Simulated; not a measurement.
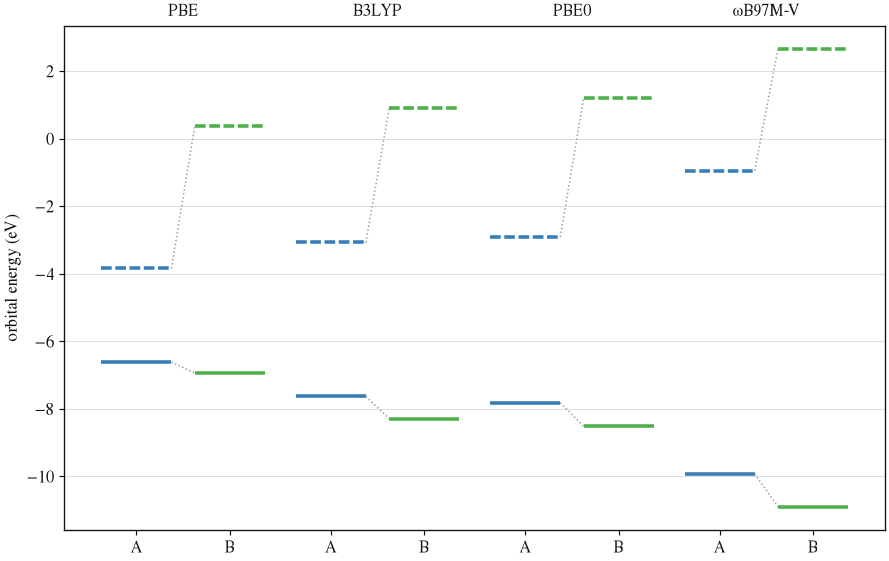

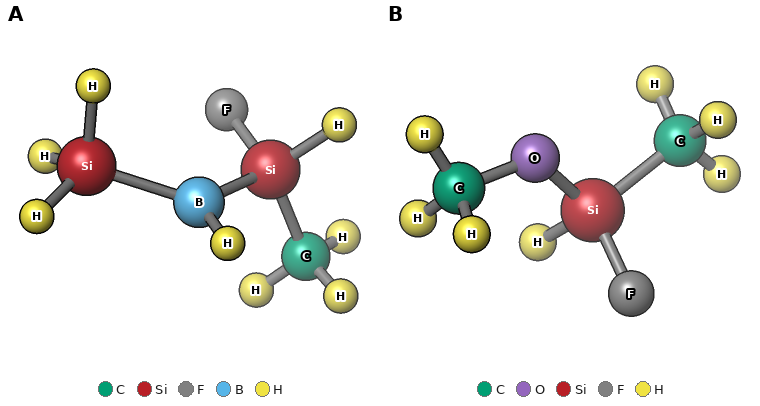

One change: A, CH₈BFSi₂ (SMILES C[Si@@H](F)B[SiH3]), becomes B, C₂H₇FOSi (SMILES CO[Si@@H](C)F). BSiH₄ (bound through B) on Si is replaced by CH₃O (bound through O). HOMO (solid) and LUMO (dashed) computed in def2-TZVPP at PBE0-D4/def2-TZVP geometries, both minima by their frequencies, gas phase. Empty levels above zero depend strongly on the basis.

What does the change do to HOMO and LUMO?

PBE: the HOMO falls by 0.34 eV, the LUMO rises by 4.21 eV, and the separation goes from 2.77 to 7.32 eV. B3LYP: the HOMO falls by 0.66 eV, the LUMO rises by 3.98 eV, and the separation goes from 4.56 to 9.19 eV. PBE0: the HOMO falls by 0.70 eV, the LUMO rises by 4.11 eV, and the separation goes from 4.91 to 9.71 eV. ωB97M-V: the HOMO falls by 0.97 eV, the LUMO rises by 3.61 eV, and the separation goes from 8.98 to 13.56 eV.

Do the functionals agree on the effect?

They agree on the direction for both levels; the HOMO shift lies between −0.97 and −0.34 eV and the LUMO shift between 3.61 and 4.21 eV, while the separations themselves differ by up to 6.2 eV between functionals.

Known limits of this run: one conformer of each flexible molecule.
